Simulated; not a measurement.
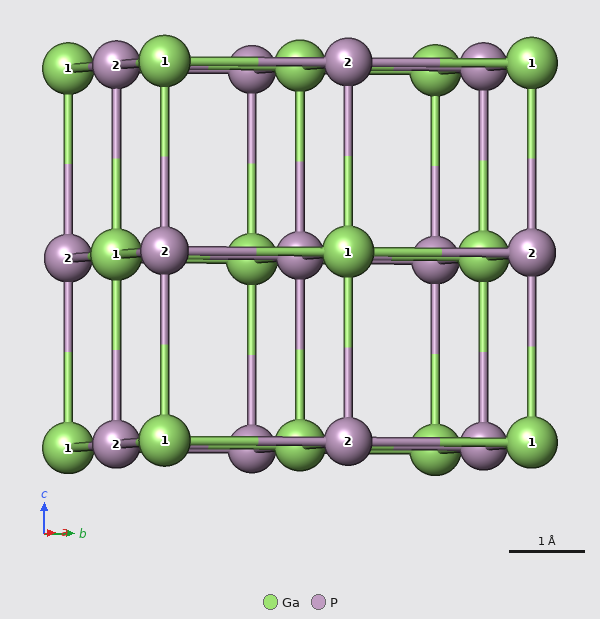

The structure (ball-and-stick view of the cell 4 times as large as that of the calculation, set on its symmetry axes, seen at an oblique angle; atoms are numbered from 1 in the order of the input). Near neighbours in the crystal (not all of them lie inside the picture): Ga has 6 P at 2.56 Å; P has 6 Ga at 2.56 Å.

**GaP: single-point calculation**

The run: single-point calculation of GaP (Fm-3m, 2 atoms in the cell). Method and program: DFT, r2SCAN, plane waves, PAW.

The structure was built on a prototype by a generator. The geometry comes from this level: r2SCAN.

**Input**
```yaml
crystal:
  lattice:
    - [0.0, 2.5585352627, 2.5585352627]
    - [2.5585352627, 0.0, 2.5585352627]
    - [2.5585352627, 2.5585352627, 0.0]
  atoms:
    - { symbol: Ga, position: [0.0, 0.0, 0.0] }
    - { symbol: P, position: [0.5, 0.5, 0.5] }
kpoints:
  mp_grid: { grid: [6, 6, 6] }
hamiltonian:
  xc: r2scan
scf:
  occupations: { method: fermi_dirac, width: 0.02 }
  n_extra_bands: 4
  max_iter: 77
output:
  forces: true
  stress: true
  eigenvalues: true
basis:
  ecutwfc: 0
```

Machine: 4 CPU threads, shared host.

Run as:
```bash
dft run input.yaml --threads 4 --pin off --max-ram 3686MiB --backend cpu --events-out ev --progress --plain --runs-dir out
```

**The program's output**
```
Error: invalid value for `basis.ecutwfc`: must be finite and > 0; got 0 eV
```

**What the run reported**

| quantity | value |
| --- | --- |
| outcome | refused by the program |
| space group (tolerance 0.01 Å) | Fm-3m (225) |

Some settings of this run were drawn to be unusual or wrong. The program refused the input: “invalid value for `basis.ecutwfc`: must be finite and > 0; got 0 eV”

Time and hardware: the run behind this (2 atoms in its input) lasted 0.2 s of wall time on 4 threads (processor not recorded). The program was a development build.
